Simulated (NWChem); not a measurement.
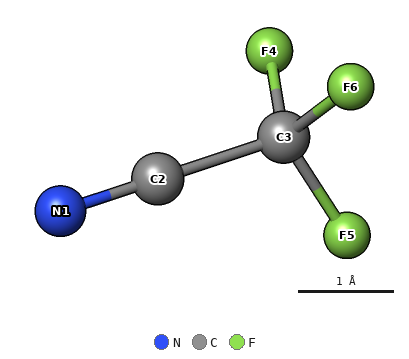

*The structure (ball-and-stick view, seen at a tilt; atoms are numbered from 1 in the order of the input).*

Single-point calculation of C2F3N (charge +1) (part 1 of 2)

- system: C2F3N, charge +1, multiplicity 2
- method: SVWN5/def2-SVP, UKS (NWChem 7.3.0)

The run did not end well. The geometry is that of the parent species in another charge or spin state. The geometry comes from this level: PBE0-D4/def2-TZVP.

## Input file
```
start mol
memory stack 880 mb heap 220 mb global 1100 mb
charge 1

geometry units angstroms noautosym nocenter noautoz
  N        1.022100      -1.705100       0.893500
  C        0.486200      -0.810600       0.417800
  C       -0.206400       0.345600      -0.197200
  F       -1.316000      -0.055800      -0.802300
  F        0.581500       0.927000      -1.091500
  F       -0.525200       1.234800       0.733600
end

basis spherical bse
  * library def2-SVP
end

dft
  xc slater vwn_5
  mult 2
  grid lebedev 99 14
  convergence energy 1e-08
  iterations 100
  mulliken
  print low
end

task dft energy
```

Run as:
```bash
nwchem mol.nw > mol.out
```

## Log
```
Northwest Computational Chemistry Package (NWChem) 7.3.0
             --------------------------------------------------------

           Job information
           ---------------

    nwchem branch   = 7.3.0
    use scalapack   = T
    input           = mol.nw
    prefix          = mol.
    data base       = ./mol.db
    status          = startup
    nproc           =        1

           Memory information
           ------------------

    heap     =     28835836 doubles =      220.0 Mbytes
    stack    =    115343361 doubles =      880.0 Mbytes
    global   =    144179200 doubles =     1100.0 Mbytes (distinct from heap & stack)
    total    =    288358397 doubles =     2200.0 Mbytes
    verify   = yes
    hardfail = no

           Directory information
           ---------------------

  0 permanent = .
  0 scratch   = .

                                NWChem Input Module
                                -------------------

 Scaling coordinates for geometry "geometry" by  1.889725989
 (inverse scale =  0.529177249)

                             Geometry "geometry" -> ""
                             -------------------------

 Output coordinates in angstroms (scale by  1.889725989 to convert to a.u.)

  No.       Tag          Charge          X              Y              Z
 ---- ---------------- ---------- -------------- -------------- --------------
    1 N                    7.0000     1.02210000    -1.70510000     0.89350000
    2 C                    6.0000     0.48620000    -0.81060000     0.41780000
    3 C                    6.0000    -0.20640000     0.34560000    -0.19720000
    4 F                    9.0000    -1.31600000    -0.05580000    -0.80230000
    5 F                    9.0000     0.58150000     0.92700000    -1.09150000
    6 F                    9.0000    -0.52520000     1.23480000     0.73360000

      Atomic Mass
      -----------

      N                 14.003070
      C                 12.000000
      F                 18.998400

 Effective nuclear repulsion energy (a.u.)     232.2706656512

            Nuclear Dipole moment (a.u.)
            ----------------------------
        X                 Y               Z
 ---------------- ---------------- ----------------
    -4.7314959302     7.9903283975    -5.4116083135

            XYZ format geometry
            -------------------
     6
 geometry
 N                     1.02210000    -1.70510000     0.89350000
 C                     0.48620000    -0.81060000     0.41780000
 C                    -0.20640000     0.34560000    -0.19720000
 F                    -1.31600000    -0.05580000    -0.80230000
 F                     0.58150000     0.92700000    -1.09150000
 F                    -0.52520000     1.23480000     0.73360000

 ==============================================================================
                                internuclear distances
 ------------------------------------------------------------------------------
       center one      |      center two      | atomic units |  angstroms
 ------------------------------------------------------------------------------
    2 C                |   1 N                |     2.16587  |     1.14613
    3 C                |   2 C                |     2.79955  |     1.48146
    4 F                |   3 C                |     2.50592  |     1.32608
    5 F                |   3 C                |     2.50600  |     1.32612
    6 F                |   3 C                |     2.50608  |     1.32616
 ------------------------------------------------------------------------------
                         number of included internuclear distances:          5
 ==============================================================================

 ==============================================================================
                                 internuclear angles
 ------------------------------------------------------------------------------
        center 1       |       center 2       |       center 3       |  degrees
 ------------------------------------------------------------------------------
    1 N                |   2 C                |   3 C                |   179.99
    2 C                |   3 C                |   4 F                |   110.14
    2 C                |   3 C                |   5 F                |   110.14
    2 C                |   3 C                |   6 F                |   110.14
    4 F                |   3 C                |   5 F                |   108.79
    4 F                |   3 C                |   6 F                |   108.79
    5 F                |   3 C                |   6 F                |   108.80
 ------------------------------------------------------------------------------
                            number of included internuclear angles:          7
 ==============================================================================

 Summary of "ao basis" -> "" (spherical)
 ------------------------------------------------------------------------------
       Tag                 Description            Shells   Functions and Types
 ---------------- ------------------------------  ------  ---------------------
 *                          def2-SVP                  on all atoms

                                 NWChem DFT Module
                                 -----------------

                      Basis "ao basis" -> "ao basis" (spherical)
                      -----
  [basis functions not shown]

 Summary of "ao basis" -> "ao basis" (spherical)
 ------------------------------------------------------------------------------
       Tag                 Description            Shells   Functions and Types
 ---------------- ------------------------------  ------  ---------------------
 N                          def2-SVP                 6       14   3s2p1d
 C                          def2-SVP                 6       14   3s2p1d
 F                          def2-SVP                 6       14   3s2p1d

  Caching 1-el integrals
   Time after variat. SCF:      0.2

     ---------------------------------------------
      Total Density - Mulliken Population Analysis
     ---------------------------------------------

    Atom       Charge   Shell Charges
 -----------   ------   -------------------------------------------------------
    1 N    7     6.70   1.99  1.19  0.53  2.02  0.95  0.03
    2 C    6     5.51   1.99  1.04  0.24  1.59  0.62  0.04
    3 C    6     4.64   1.99  0.84  0.07  1.31  0.27  0.16
    4 F    9     9.39   1.99  1.19  0.72  3.61  1.86  0.01
    5 F    9     9.38   1.99  1.19  0.72  3.61  1.86  0.01
    6 F    9     9.38   1.99  1.19  0.72  3.61  1.86  0.01

     --------------------------------------------
      Spin Density - Mulliken Population Analysis
     --------------------------------------------

    Atom       Charge   Shell Charges
 -----------   ------   -------------------------------------------------------
    1 N    7     0.58   0.00  0.00  0.00  0.36  0.21  0.01
    2 C    6     0.39   0.00  0.00 -0.00  0.26  0.12  0.01
    3 C    6     0.00   0.00  0.00  0.00  0.00  0.00  0.00
    4 F    9     0.00   0.00  0.00 -0.00  0.00  0.00  0.00
    5 F    9     0.01   0.00  0.00 -0.00  0.01  0.00  0.00
    6 F    9     0.01   0.00  0.00 -0.00  0.01  0.00  0.00
   Time prior to 1st pass:      0.2

           Memory utilization after 1st SCF pass:
           Heap Space remaining (MW):        0.00                  22
          Stack Space remaining (MW):      115.34           115342460

   convergence    iter        energy       DeltaE   RMS-Dens  Diis-err    time
 ---------------- ----- ----------------- --------- --------- ---------  ------
 d= 0,ls=0.0,diis     1   -426.2643383945 -6.59D+02  2.76D-02  9.80D-01     1.0
                                                     2.62D-02  9.56D-01
 d= 0,ls=0.0,diis     2   -420.8999123629  5.36D+00  2.27D-02  1.33D+01     1.7
                                                     2.25D-02  1.43D+01
 d= 0,ls=0.0,diis     3   -426.1747529941 -5.27D+00  8.18D-03  9.48D-01     2.4
                                                     1.45D-02  7.53D-01
 d= 0,ls=0.0,diis     4   -426.0297078628  1.45D-01  4.32D-03  1.20D+00     3.2
                                                     4.63D-03  1.11D+00
 d= 0,ls=0.0,diis     5   -426.4773983946 -4.48D-01  1.99D-03  2.12D-01     3.9
                                                     1.31D-02  1.74D-01
 d= 0,ls=0.5,diis     6   -426.5612011366 -8.38D-02  5.16D-04  1.19D-01     4.5
                                                     4.07D-04  9.27D-02
  Resetting Diis
 d= 0,ls=0.5,diis     7   -426.5728095472 -1.16D-02  4.26D-04  8.47D-02     5.2
                                                     4.09D-04  6.83D-02
 d= 0,ls=0.5,diis     8   -426.5834887516 -1.07D-02  2.77D-03  6.29D-02     6.0
                                                     3.58D-03  5.26D-02
 d= 0,ls=0.5,diis     9   -426.5950133093 -1.15D-02  1.06D-03  7.72D-02     6.7
                                                     1.50D-03  7.41D-02
 d= 0,ls=0.5,diis    10   -426.6122624637 -1.72D-02  5.60D-04  2.88D-02     7.5
                                                     6.82D-04  2.65D-02
 d= 0,ls=0.5,diis    11   -426.6199475572 -7.69D-03  3.74D-04  1.25D-02     8.2
                                                     4.67D-04  1.12D-02
 d= 0,ls=0.5,diis    12   -426.6236182619 -3.67D-03  3.43D-04  5.76D-03     9.0
                                                     3.25D-04  4.95D-03
 d= 0,ls=0.5,diis    13   -426.6257175913 -2.10D-03  2.67D-04  2.13D-03     9.7
                                                     2.36D-04  1.75D-03
 d= 0,ls=0.5,diis    14   -426.6266672896 -9.50D-04  2.01D-04  7.15D-04    10.5
                                                     1.68D-04  5.59D-04
 d= 0,ls=0.5,diis    15   -426.6270898406 -4.23D-04  1.35D-04  1.52D-04    11.2
                                                     1.26D-04  1.18D-04
 d= 0,ls=0.5,diis    16   -426.6272478585 -1.58D-04  6.25D-05  2.36D-05    12.0
                                                     1.22D-04  4.17D-05
 d= 0,ls=0.5,diis    17   -426.6273259513 -7.81D-05  6.50D-05  1.97D-05    12.7
                                                     8.07D-05  2.72D-05
 d= 0,ls=0.5,diis    18   -426.6273768945 -5.09D-05  5.00D-05  7.28D-06    13.5
                                                     6.84D-05  2.59D-05
 d= 0,ls=0.5,diis    19   -426.6274088802 -3.20D-05  4.89D-05  8.06D-06    14.2
                                                     5.34D-05  3.04D-05
 d= 0,ls=0.5,diis    20   -426.6274215713 -1.27D-05  2.39D-05  2.68D-05    14.9
                                                     5.22D-05  5.16D-05
 d= 0,ls=0.5,diis    21   -426.6274402444 -1.87D-05  2.59D-05  2.58D-05    15.7
                                                     4.79D-05  4.90D-05
 d= 0,ls=0.5,diis    22   -426.6274555269 -1.53D-05  1.33D-05  2.76D-05    16.4
                                                     4.91D-05  4.54D-05
 d= 0,ls=0.5,diis    23   -426.6274754129 -1.99D-05  2.54D-05  1.52D-05    17.2
                                                     3.48D-05  2.86D-05
 d= 0,ls=0.5,diis    24   -426.6274785581 -3.15D-06  1.04D-05  2.90D-05    17.9
                                                     3.35D-05  3.91D-05
 d= 0,ls=0.5,diis    25   -426.6274878781 -9.32D-06  1.34D-05  2.56D-05    18.7
                                                     2.95D-05  3.43D-05
 d= 0,ls=0.5,diis    26   -426.6274928881 -5.01D-06  1.07D-05  2.85D-05    19.4
                                                     2.84D-05  3.57D-05
 d= 0,ls=0.5,diis    27   -426.6274988048 -5.92D-06  1.12D-05  2.82D-05    20.1
```

Time and hardware: the NWChem run behind this (6 atoms in its input) lasted 81 s of wall time on one thread of Intel Xeon Platinum 8488C (Sapphire Rapids). The host was shared with other jobs, which can slow a run.
